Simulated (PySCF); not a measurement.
**C5H14NP2+, a complex of two parts: interaction energy**

What interaction energy should one expect for `C=CP=P` with `C[NH+](C)C`?

Programs: PySCF 2.14.0. All values are calculated, for the isolated system unless a continuum is named. Atoms count from 0, parts from 1.

## Step 1: The system as given

22 atoms, charge 1, multiplicity 1; geometry: GFN2-xTB, rigid scan. Parts: 1 = atoms 0–7, `C=CP=P`, charge 0; 2 = atoms 8–21, `C[NH+](C)C`, charge 1.

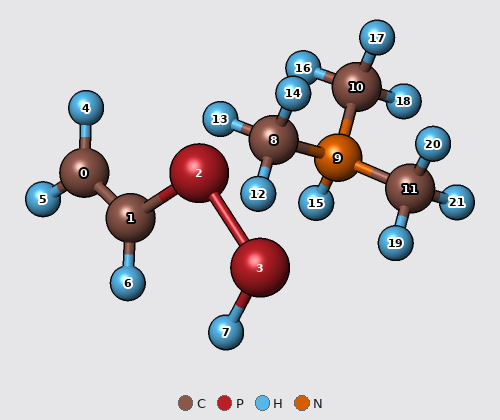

The starting geometry (carbon brown, phosphorus red, hydrogen blue, nitrogen orange), atoms numbered.

## Step 2: Interaction energy: 1.73 Å

What the job is given:

```
{"job": {"kind": "inter", "xc": "OLYP", "basis": "def2-SVP"}, "charge": 1, "multiplicity": 1, "parts": [{"atoms": "0-7", "charge": 0, "multiplicity": 1}, {"atoms": "8-21", "charge": 1, "multiplicity": 1}]}
C     -1.217605    -0.095670     0.159328
C      0.107021    -0.081144     0.032159
P      1.089734     1.268862     0.705800
P      2.999503     0.871311     0.113883
H     -1.751584     0.694549     0.661041
H     -1.811131    -0.901684    -0.239908
H      0.623450    -0.888091    -0.478909
H      2.829013    -0.304249    -0.609366
C      3.686842     2.586472     2.899082
N      3.772508     3.110926     1.528870
C      2.762102     4.152348     1.294564
C      5.127498     3.594162     1.227906
H      4.400386     1.776011     3.035209
H      2.685264     2.204604     3.088312
H      3.908271     3.375828     3.616236
H      3.561151     2.308438     0.884803
H      1.765580     3.743781     1.454805
H      2.921195     4.986390     1.977142
H      2.826689     4.517481     0.271539
H      5.848422     2.786826     1.343119
H      5.394484     4.403489     1.906898
H      5.179082     3.963059     0.205424
```

Method: OLYP/def2-SVP interaction energy, counterpoise and uncorrected, gas phase.

Launch:

```console
$ OMP_NUM_THREADS=1 python cluster_run.py task.json out
```

This one command runs all jobs of the session in turn.

What it wrote:

```text
part 1, own basis, geometry of the cluster
coarse grid: 7904 points
cycle   1  E = -760.8530549492  dE =  2.390e-01  |g| = 3.204e-01  |ddm| = 3.101e+00
cycle   2  E = -760.7855049128  dE =  6.755e-02  |g| = 5.498e-01  |ddm| = 1.034e+00
cycle   3  E = -760.8653585708  dE = -7.985e-02  |g| = 2.032e-01  |ddm| = 8.555e-01
cycle   4  E = -760.8834976649  dE = -1.814e-02  |g| = 6.302e-02  |ddm| = 3.949e-01
cycle   5  E = -760.8848580125  dE = -1.360e-03  |g| = 2.328e-02  |ddm| = 1.388e-01
cycle   6  E = -760.8850485440  dE = -1.905e-04  |g| = 8.692e-03  |ddm| = 4.670e-02
cycle   7  E = -760.8850723325  dE = -2.379e-05  |g| = 3.758e-03  |ddm| = 1.256e-02
cycle   8  E = -760.8850766858  dE = -4.353e-06  |g| = 4.896e-04  |ddm| = 4.738e-03
final grid: 67760 points
cycle   9  E = -760.9876406783  dE = -2.150e-05  |g| = 8.715e-03  |ddm| = 5.051e-02
cycle  10  E = -760.9875244896  dE =  1.162e-04  |g| = 1.938e-02  |ddm| = 3.558e-02
cycle  11  E = -760.9876476197  dE = -1.231e-04  |g| = 6.311e-03  |ddm| = 3.241e-02
cycle  12  E = -760.9876649745  dE = -1.735e-05  |g| = 7.163e-04  |ddm| = 9.659e-03
cycle  13  E = -760.9876651229  dE = -1.485e-07  |g| = 4.030e-04  |ddm| = 1.371e-03
cycle  14  E = -760.9876651743  dE = -5.140e-08  |g| = 8.015e-05  |ddm| = 5.373e-04
cycle  15  E = -760.9876651763  dE = -1.996e-09  |g| = 1.910e-05  |ddm| = 1.413e-04
cycle  16  E = -760.9876651765  dE = -1.421e-10  |g| = 3.510e-06  |ddm| = 4.017e-05
converged SCF energy = -760.9876651765

part 2, own basis, geometry of the cluster
coarse grid: 10520 points
cycle   1  E = -174.5831951703  dE =  3.218e-01  |g| = 4.052e-01  |ddm| = 3.399e+00
cycle   2  E = -174.5422555572  dE =  4.094e-02  |g| = 6.109e-01  |ddm| = 7.745e-01
cycle   3  E = -174.6220256633  dE = -7.977e-02  |g| = 7.330e-02  |ddm| = 4.369e-01
cycle   4  E = -174.6230887268  dE = -1.063e-03  |g| = 2.554e-02  |ddm| = 7.803e-02
cycle   5  E = -174.6232485356  dE = -1.598e-04  |g| = 3.882e-03  |ddm| = 2.663e-02
cycle   6  E = -174.6232525043  dE = -3.969e-06  |g| = 3.402e-04  |ddm| = 4.069e-03
final grid: 98336 points
cycle   7  E = -174.6337833826  dE = -4.246e-05  |g| = 1.158e-02  |ddm| = 4.032e-02
cycle   8  E = -174.6337522755  dE =  3.111e-05  |g| = 1.597e-02  |ddm| = 2.589e-02
cycle   9  E = -174.6338200701  dE = -6.779e-05  |g| = 5.894e-04  |ddm| = 1.481e-02
cycle  10  E = -174.6338201377  dE = -6.757e-08  |g| = 2.666e-04  |ddm| = 6.338e-04
cycle  11  E = -174.6338201521  dE = -1.442e-08  |g| = 5.034e-05  |ddm| = 2.172e-04
cycle  12  E = -174.6338201527  dE = -5.279e-10  |g| = 9.156e-06  |ddm| = 4.899e-05
converged SCF energy = -174.6338201527

part 1, own basis, relaxed alone
coarse grid: 7904 points
cycle   1  E = -760.8535487331  dE =  2.324e-01  |g| = 3.220e-01  |ddm| = 3.098e+00
cycle   2  E = -760.7807263287  dE =  7.282e-02  |g| = 5.619e-01  |ddm| = 1.044e+00
cycle   3  E = -760.8654548318  dE = -8.473e-02  |g| = 2.070e-01  |ddm| = 8.822e-01
cycle   4  E = -760.8842890026  dE = -1.883e-02  |g| = 6.318e-02  |ddm| = 4.002e-01
cycle   5  E = -760.8856412324  dE = -1.352e-03  |g| = 2.412e-02  |ddm| = 1.400e-01
cycle   6  E = -760.8858468012  dE = -2.056e-04  |g| = 8.858e-03  |ddm| = 4.764e-02
cycle   7  E = -760.8858713174  dE = -2.452e-05  |g| = 3.804e-03  |ddm| = 1.260e-02
cycle   8  E = -760.8858757830  dE = -4.466e-06  |g| = 5.228e-04  |ddm| = 4.831e-03
final grid: 67760 points
cycle   9  E = -760.9882978778  dE = -1.896e-05  |g| = 8.609e-03  |ddm| = 4.438e-02
cycle  10  E = -760.9881839953  dE =  1.139e-04  |g| = 1.915e-02  |ddm| = 3.547e-02
cycle  11  E = -760.9883055499  dE = -1.216e-04  |g| = 6.136e-03  |ddm| = 3.203e-02
cycle  12  E = -760.9883218545  dE = -1.630e-05  |g| = 6.944e-04  |ddm| = 9.433e-03
cycle  13  E = -760.9883219980  dE = -1.435e-07  |g| = 3.736e-04  |ddm| = 1.334e-03
cycle  14  E = -760.9883220414  dE = -4.333e-08  |g| = 8.478e-05  |ddm| = 4.934e-04
cycle  15  E = -760.9883220436  dE = -2.220e-09  |g| = 1.926e-05  |ddm| = 1.431e-04
cycle  16  E = -760.9883220437  dE = -1.481e-10  |g| = 3.691e-06  |ddm| = 4.024e-05
converged SCF energy = -760.9883220437

part 2, own basis, relaxed alone
coarse grid: 10520 points
cycle   1  E = -174.5843960701  dE =  3.216e-01  |g| = 4.016e-01  |ddm| = 3.402e+00
cycle   2  E = -174.5431910143  dE =  4.121e-02  |g| = 6.091e-01  |ddm| = 7.683e-01
cycle   3  E = -174.6225361206  dE = -7.935e-02  |g| = 7.184e-02  |ddm| = 4.347e-01
cycle   4  E = -174.6235487426  dE = -1.013e-03  |g| = 2.487e-02  |ddm| = 7.636e-02
cycle   5  E = -174.6237003630  dE = -1.516e-04  |g| = 3.921e-03  |ddm| = 2.617e-02
cycle   6  E = -174.6237044074  dE = -4.044e-06  |g| = 2.823e-04  |ddm| = 4.043e-03
final grid: 98336 points
cycle   7  E = -174.6343050745  dE = -3.316e-05  |g| = 1.159e-02  |ddm| = 3.771e-02
cycle   8  E = -174.6342740561  dE =  3.102e-05  |g| = 1.601e-02  |ddm| = 2.529e-02
cycle   9  E = -174.6343412330  dE = -6.718e-05  |g| = 4.106e-04  |ddm| = 1.440e-02
cycle  10  E = -174.6343412718  dE = -3.884e-08  |g| = 8.159e-05  |ddm| = 4.517e-04
cycle  11  E = -174.6343412731  dE = -1.239e-09  |g| = 4.508e-05  |ddm| = 1.034e-04
cycle  12  E = -174.6343412735  dE = -4.217e-10  |g| = 1.069e-05  |ddm| = 4.045e-05
converged SCF energy = -174.6343412735

cluster
final grid: 166096 points
cycle   1  E = -935.5519847798  dE =  3.717e-03  |g| = 3.816e-01  |ddm| = 1.490e+00
cycle   2  E = -935.1529970252  dE =  3.990e-01  |g| = 1.033e+00  |ddm| = 2.191e+00
cycle   3  E = -935.5995164075  dE = -4.465e-01  |g| = 1.828e-01  |ddm| = 1.672e+00
cycle   4  E = -935.6064790621  dE = -6.963e-03  |g| = 1.256e-01  |ddm| = 4.662e-01
cycle   5  E = -935.6127857949  dE = -6.307e-03  |g| = 3.357e-02  |ddm| = 2.079e-01
cycle   6  E = -935.6131099522  dE = -3.242e-04  |g| = 8.625e-03  |ddm| = 4.390e-02
cycle   7  E = -935.6131288325  dE = -1.888e-05  |g| = 3.899e-03  |ddm| = 1.155e-02
cycle   8  E = -935.6131332579  dE = -4.425e-06  |g| = 6.719e-04  |ddm| = 4.506e-03
cycle   9  E = -935.6131333841  dE = -1.262e-07  |g| = 2.759e-04  |ddm| = 1.187e-03
cycle  10  E = -935.6131334040  dE = -1.989e-08  |g| = 1.003e-04  |ddm| = 3.476e-04
cycle  11  E = -935.6131334071  dE = -3.118e-09  |g| = 1.547e-05  |ddm| = 1.446e-04
cycle  12  E = -935.6131334071  dE = -3.411e-12  |g| = 1.426e-05  |ddm| = 4.056e-05
converged SCF energy = -935.6131334071

part 1 in the basis of the cluster
final grid: 166096 points
cycle   1  E = -760.9904220842  dE = -2.762e-03  |g| = 4.784e-03  |ddm| = 4.165e-01
cycle   2  E = -760.9904281703  dE = -6.086e-06  |g| = 2.894e-03  |ddm| = 1.928e-02
cycle   3  E = -760.9904284376  dE = -2.673e-07  |g| = 2.650e-03  |ddm| = 8.108e-03
cycle   4  E = -760.9904302679  dE = -1.830e-06  |g| = 1.364e-03  |ddm| = 5.406e-03
cycle   5  E = -760.9904310466  dE = -7.787e-07  |g| = 4.781e-04  |ddm| = 2.593e-03
cycle   6  E = -760.9904311193  dE = -7.269e-08  |g| = 1.446e-04  |ddm| = 6.614e-04
cycle   7  E = -760.9904311249  dE = -5.611e-09  |g| = 4.772e-05  |ddm| = 2.024e-04
cycle   8  E = -760.9904311257  dE = -8.508e-10  |g| = 1.087e-05  |ddm| = 8.250e-05
converged SCF energy = -760.9904311257

part 2 in the basis of the cluster
final grid: 166096 points
cycle   1  E = -174.6345811860  dE = -7.676e-04  |g| = 1.390e-03  |ddm| = 1.806e-01
cycle   2  E = -174.6345815434  dE = -3.574e-07  |g| = 1.244e-03  |ddm| = 3.900e-03
cycle   3  E = -174.6345818230  dE = -2.796e-07  |g| = 6.092e-04  |ddm| = 1.374e-03
cycle   4  E = -174.6345818968  dE = -7.382e-08  |g| = 8.346e-05  |ddm| = 4.477e-04
cycle   5  E = -174.6345818985  dE = -1.691e-09  |g| = 2.131e-05  |ddm| = 9.930e-05
cycle   6  E = -174.6345818986  dE = -1.091e-10  |g| = 4.328e-06  |ddm| = 2.236e-05
converged SCF energy = -174.6345818986

Interaction energy (kcal/mol)
  counterpoise        7.455
  uncorrected         5.233
  dispersion part     0.000
  deformation         0.739
  binding             8.194

Decomposition of the uncorrected value (kcal/mol)
  electrostatic     -20.519
  Pauli              61.792
  orbital           -36.039
  dispersion          0.000

Charge of each part in the cluster: 0.098 0.902
```

Run time: 96 s. Hardware: 1 thread of Arm Neoverse N1, shared host; peak memory 0.58 GiB.

Contacts at this geometry (a selection, picked against the atoms' radii; other short pairs can be missing):

```tsv
atoms	distance (Å)	kind (by distance and angle)	angle (°)
H15···P3	1.73	hydrogen bond	167
H16···P2	2.67	weak hydrogen bond	122
H15···P2	2.69	hydrogen bond	121
```

The decomposition goes in steps from the parts' own densities: electrostatics between them unchanged, then the rise on making their orbitals orthogonal (called Pauli here; it holds the exchange-correlation between the parts too, so it can be small or negative at long range), then orbital relaxation, then the dispersion term. Charges of the parts share the cluster's density out in proportion to the parts' own densities.

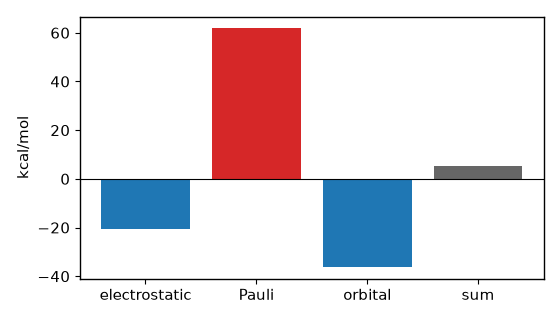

The terms of the uncorrected interaction energy.

The parts:

```tsv
part	SMILES	deformation (kcal/mol)	HOMO alone (eV)	charge in the cluster (e)
1	C=CP=P	0.41	-6.01	0.098
2	C[NH+](C)C	0.33	-14.60	0.902
```

## Step 3: Interaction energy: 1.83 Å

What the job is given:

```
{"job": {"kind": "inter", "xc": "OLYP", "basis": "def2-SVP"}, "charge": 1, "multiplicity": 1, "parts": [{"atoms": "0-7", "charge": 0, "multiplicity": 1}, {"atoms": "8-21", "charge": 1, "multiplicity": 1}]}
C     -1.217605    -0.095670     0.159328
C      0.107021    -0.081144     0.032159
P      1.089734     1.268862     0.705800
P      2.999503     0.871311     0.113883
H     -1.751584     0.694549     0.661041
H     -1.811131    -0.901684    -0.239908
H      0.623450    -0.888091    -0.478909
H      2.829013    -0.304249    -0.609366
C      3.721945     2.676293     2.947265
N      3.807611     3.200746     1.577053
C      2.797205     4.242168     1.342747
C      5.162601     3.683983     1.276088
H      4.435489     1.865831     3.083392
H      2.720367     2.294424     3.136494
H      3.943374     3.465649     3.664418
H      3.596254     2.398258     0.932985
H      1.800683     3.833601     1.502987
H      2.956298     5.076210     2.025324
H      2.861792     4.607302     0.319722
H      5.883525     2.876646     1.391301
H      5.429587     4.493309     1.955081
H      5.214185     4.052880     0.253607
```

Method: OLYP/def2-SVP interaction energy, counterpoise and uncorrected, gas phase.

What it wrote:

```text
part 1, own basis, geometry of the cluster: E = -760.9876651765 (as before)

part 2, own basis, geometry of the cluster
coarse grid: 10520 points
cycle   1  E = -174.5831950980  dE =  3.218e-01  |g| = 4.052e-01  |ddm| = 3.399e+00
cycle   2  E = -174.5422553869  dE =  4.094e-02  |g| = 6.109e-01  |ddm| = 7.745e-01
cycle   3  E = -174.6220256369  dE = -7.977e-02  |g| = 7.330e-02  |ddm| = 4.369e-01
cycle   4  E = -174.6230887026  dE = -1.063e-03  |g| = 2.554e-02  |ddm| = 7.803e-02
cycle   5  E = -174.6232485117  dE = -1.598e-04  |g| = 3.882e-03  |ddm| = 2.663e-02
cycle   6  E = -174.6232524804  dE = -3.969e-06  |g| = 3.402e-04  |ddm| = 4.069e-03
final grid: 98336 points
cycle   7  E = -174.6337833635  dE = -4.246e-05  |g| = 1.158e-02  |ddm| = 4.032e-02
cycle   8  E = -174.6337522564  dE =  3.111e-05  |g| = 1.597e-02  |ddm| = 2.589e-02
cycle   9  E = -174.6338200511  dE = -6.779e-05  |g| = 5.894e-04  |ddm| = 1.481e-02
cycle  10  E = -174.6338201186  dE = -6.757e-08  |g| = 2.666e-04  |ddm| = 6.338e-04
cycle  11  E = -174.6338201330  dE = -1.442e-08  |g| = 5.034e-05  |ddm| = 2.172e-04
cycle  12  E = -174.6338201336  dE = -5.270e-10  |g| = 9.156e-06  |ddm| = 4.899e-05
converged SCF energy = -174.6338201336

part 1, own basis, relaxed alone: E = -760.9883220437 (as before)

part 2, own basis, relaxed alone: E = -174.6343412735 (as before)

cluster
final grid: 166096 points
cycle   1  E = -935.5732583207  dE =  3.319e-03  |g| = 3.402e-01  |ddm| = 1.375e+00
cycle   2  E = -935.2464869119  dE =  3.268e-01  |g| = 9.323e-01  |ddm| = 1.966e+00
cycle   3  E = -935.6101251651  dE = -3.636e-01  |g| = 1.752e-01  |ddm| = 1.505e+00
cycle   4  E = -935.6184436897  dE = -8.319e-03  |g| = 1.012e-01  |ddm| = 4.159e-01
cycle   5  E = -935.6225419941  dE = -4.098e-03  |g| = 2.767e-02  |ddm| = 1.678e-01
cycle   6  E = -935.6227596317  dE = -2.176e-04  |g| = 8.309e-03  |ddm| = 3.722e-02
cycle   7  E = -935.6227784084  dE = -1.878e-05  |g| = 3.107e-03  |ddm| = 1.031e-02
cycle   8  E = -935.6227812722  dE = -2.864e-06  |g| = 5.267e-04  |ddm| = 3.713e-03
cycle   9  E = -935.6227813468  dE = -7.457e-08  |g| = 2.175e-04  |ddm| = 9.389e-04
cycle  10  E = -935.6227813588  dE = -1.205e-08  |g| = 7.921e-05  |ddm| = 2.638e-04
cycle  11  E = -935.6227813608  dE = -1.954e-09  |g| = 1.178e-05  |ddm| = 1.145e-04
cycle  12  E = -935.6227813608  dE = -1.023e-11  |g| = 1.044e-05  |ddm| = 3.078e-05
converged SCF energy = -935.6227813608

part 1 in the basis of the cluster
final grid: 166096 points
cycle   1  E = -760.9901352452  dE = -2.478e-03  |g| = 4.558e-03  |ddm| = 3.758e-01
cycle   2  E = -760.9901407417  dE = -5.497e-06  |g| = 2.902e-03  |ddm| = 1.803e-02
cycle   3  E = -760.9901407882  dE = -4.650e-08  |g| = 2.802e-03  |ddm| = 7.978e-03
cycle   4  E = -760.9901429349  dE = -2.147e-06  |g| = 1.317e-03  |ddm| = 5.456e-03
cycle   5  E = -760.9901436300  dE = -6.951e-07  |g| = 5.457e-04  |ddm| = 2.606e-03
cycle   6  E = -760.9901437284  dE = -9.837e-08  |g| = 1.496e-04  |ddm| = 7.413e-04
cycle   7  E = -760.9901437345  dE = -6.102e-09  |g| = 4.903e-05  |ddm| = 2.198e-04
cycle   8  E = -760.9901437354  dE = -9.186e-10  |g| = 1.010e-05  |ddm| = 8.374e-05
converged SCF energy = -760.9901437354

part 2 in the basis of the cluster
final grid: 166096 points
cycle   1  E = -174.6344808066  dE = -6.681e-04  |g| = 1.218e-03  |ddm| = 1.667e-01
cycle   2  E = -174.6344811236  dE = -3.170e-07  |g| = 1.031e-03  |ddm| = 3.625e-03
cycle   3  E = -174.6344813042  dE = -1.806e-07  |g| = 5.532e-04  |ddm| = 1.176e-03
cycle   4  E = -174.6344813656  dE = -6.140e-08  |g| = 6.867e-05  |ddm| = 4.042e-04
cycle   5  E = -174.6344813667  dE = -1.108e-09  |g| = 1.756e-05  |ddm| = 7.701e-05
cycle   6  E = -174.6344813668  dE = -7.407e-11  |g| = 3.631e-06  |ddm| = 1.804e-05
converged SCF energy = -174.6344813668

Interaction energy (kcal/mol)
  counterpoise        1.157
  uncorrected        -0.823
  dispersion part     0.000
  deformation         0.739
  binding             1.896

Decomposition of the uncorrected value (kcal/mol)
  electrostatic     -17.136
  Pauli              45.307
  orbital           -28.993
  dispersion          0.000

Charge of each part in the cluster: 0.093 0.907
```

Wall time 73 s (1 thread of Arm Neoverse N1, shared host); peak memory 0.58 GiB.

Counterpoise interaction energy: 1.16 kcal/mol.

## Step 4: Counterpoise and decomposition: 1.94 Å

What the job is given:

```
{"job": {"kind": "inter", "xc": "OLYP", "basis": "def2-SVP"}, "charge": 1, "multiplicity": 1, "parts": [{"atoms": "0-7", "charge": 0, "multiplicity": 1}, {"atoms": "8-21", "charge": 1, "multiplicity": 1}]}
C     -1.217605    -0.095670     0.159328
C      0.107021    -0.081144     0.032159
P      1.089734     1.268862     0.705800
P      2.999503     0.871311     0.113883
H     -1.751584     0.694549     0.661041
H     -1.811131    -0.901684    -0.239908
H      0.623450    -0.888091    -0.478909
H      2.829013    -0.304249    -0.609366
C      3.757048     2.766113     2.995447
N      3.842714     3.290567     1.625235
C      2.832308     4.331989     1.390929
C      5.197704     3.773803     1.324271
H      4.470592     1.955651     3.131574
H      2.755470     2.384245     3.184677
H      3.978477     3.555469     3.712601
H      3.631357     2.488078     0.981168
H      1.835786     3.923421     1.551170
H      2.991401     5.166031     2.073507
H      2.896895     4.697122     0.367904
H      5.918628     2.966466     1.439484
H      5.464690     4.583129     2.003263
H      5.249288     4.142700     0.301789
```

Level: OLYP/def2-SVP interaction energy, counterpoise and uncorrected, gas phase.

What it wrote:

```text
part 1, own basis, geometry of the cluster: E = -760.9876651765 (as before)

part 2, own basis, geometry of the cluster: E = -174.6338201336 (as before)

part 1, own basis, relaxed alone: E = -760.9883220437 (as before)

part 2, own basis, relaxed alone: E = -174.6343412735 (as before)

cluster
final grid: 166096 points
cycle   1  E = -935.5884428278  dE =  3.269e-03  |g| = 3.063e-01  |ddm| = 1.279e+00
cycle   2  E = -935.3162974573  dE =  2.721e-01  |g| = 8.492e-01  |ddm| = 1.785e+00
cycle   3  E = -935.6178059496  dE = -3.015e-01  |g| = 1.659e-01  |ddm| = 1.369e+00
cycle   4  E = -935.6263345421  dE = -8.529e-03  |g| = 8.253e-02  |ddm| = 3.734e-01
cycle   5  E = -935.6290624268  dE = -2.728e-03  |g| = 2.342e-02  |ddm| = 1.380e-01
cycle   6  E = -935.6292169591  dE = -1.545e-04  |g| = 8.003e-03  |ddm| = 3.241e-02
cycle   7  E = -935.6292350426  dE = -1.808e-05  |g| = 2.493e-03  |ddm| = 9.323e-03
cycle   8  E = -935.6292369452  dE = -1.903e-06  |g| = 4.237e-04  |ddm| = 3.116e-03
cycle   9  E = -935.6292369929  dE = -4.762e-08  |g| = 1.713e-04  |ddm| = 7.590e-04
cycle  10  E = -935.6292370001  dE = -7.248e-09  |g| = 6.326e-05  |ddm| = 2.029e-04
cycle  11  E = -935.6292370013  dE = -1.234e-09  |g| = 9.276e-06  |ddm| = 9.090e-05
cycle  12  E = -935.6292370014  dE = -1.432e-11  |g| = 5.883e-06  |ddm| = 2.120e-05
converged SCF energy = -935.6292370014

part 1 in the basis of the cluster
final grid: 166096 points
cycle   1  E = -760.9898967295  dE = -2.241e-03  |g| = 4.413e-03  |ddm| = 3.391e-01
cycle   2  E = -760.9899017445  dE = -5.015e-06  |g| = 2.945e-03  |ddm| = 1.716e-02
cycle   3  E = -760.9899018255  dE = -8.096e-08  |g| = 2.868e-03  |ddm| = 7.921e-03
cycle   4  E = -760.9899040824  dE = -2.257e-06  |g| = 1.277e-03  |ddm| = 5.365e-03
cycle   5  E = -760.9899047017  dE = -6.194e-07  |g| = 6.019e-04  |ddm| = 2.632e-03
cycle   6  E = -760.9899048265  dE = -1.248e-07  |g| = 1.526e-04  |ddm| = 8.187e-04
cycle   7  E = -760.9899048330  dE = -6.508e-09  |g| = 4.853e-05  |ddm| = 2.336e-04
cycle   8  E = -760.9899048339  dE = -9.179e-10  |g| = 9.233e-06  |ddm| = 8.113e-05
converged SCF energy = -760.9899048339

part 2 in the basis of the cluster
final grid: 166096 points
cycle   1  E = -174.6344112135  dE = -5.973e-04  |g| = 1.105e-03  |ddm| = 1.551e-01
cycle   2  E = -174.6344114842  dE = -2.706e-07  |g| = 8.659e-04  |ddm| = 3.295e-03
cycle   3  E = -174.6344115993  dE = -1.152e-07  |g| = 5.187e-04  |ddm| = 1.030e-03
cycle   4  E = -174.6344116538  dE = -5.444e-08  |g| = 6.078e-05  |ddm| = 3.794e-04
cycle   5  E = -174.6344116546  dE = -8.342e-10  |g| = 1.382e-05  |ddm| = 6.136e-05
converged SCF energy = -174.6344116546

Interaction energy (kcal/mol)
  counterpoise       -3.088
  uncorrected        -4.874
  dispersion part     0.000
  deformation         0.739
  binding            -2.348

Decomposition of the uncorrected value (kcal/mol)
  electrostatic     -14.488
  Pauli              33.162
  orbital           -23.548
  dispersion          0.000

Charge of each part in the cluster: 0.086 0.914
```

Run time: 62 s. Hardware: 1 thread of Arm Neoverse N1, shared host; peak memory 0.58 GiB.

Counterpoise interaction energy: -3.09 kcal/mol.

[end of part 1 of 3]
